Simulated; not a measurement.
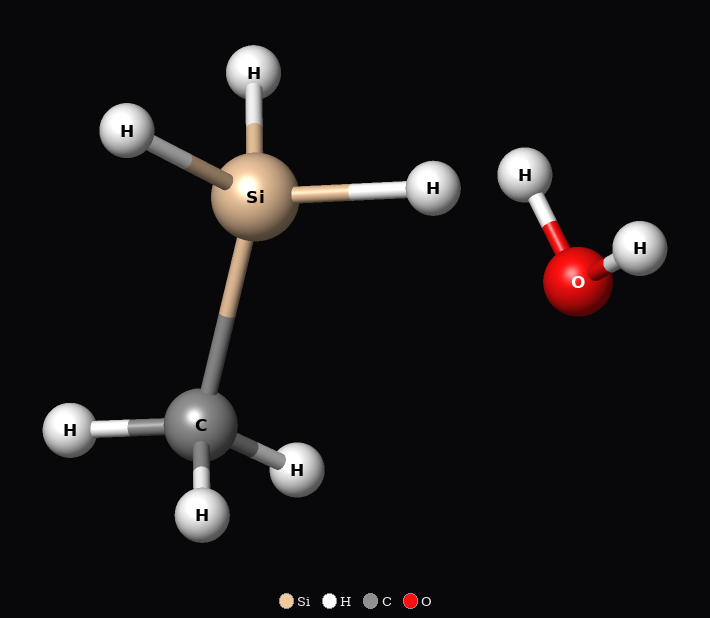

Sticks follow a distance rule. Harmonic vibrations computed with RKS PBE0-D4/def2-TZVP at a stationary point of the same level.

Question: Minimum or transition state?

Answer: A minimum: no imaginary frequency, and the lowest mode lies at 72 cm⁻¹.

Question: List the wavenumbers.

Answer: 27 modes: 72, 82, 85, 103, 179, 183, 242, 517, 525, 712, 881, 885, 937, 958, 961, 1274, 1448, 1461, 1627, 2201, 2204, 2214, 3055, 3139, 3151, 3844, 3947 cm⁻¹.

Timing: the PBE0-D4/def2-TZVP vibrational analysis behind this (11 atoms in its input) took 32 s of wall time on 4 threads of AMD EPYC 9R45. The host was shared, so the time is rough. The program was a development build.
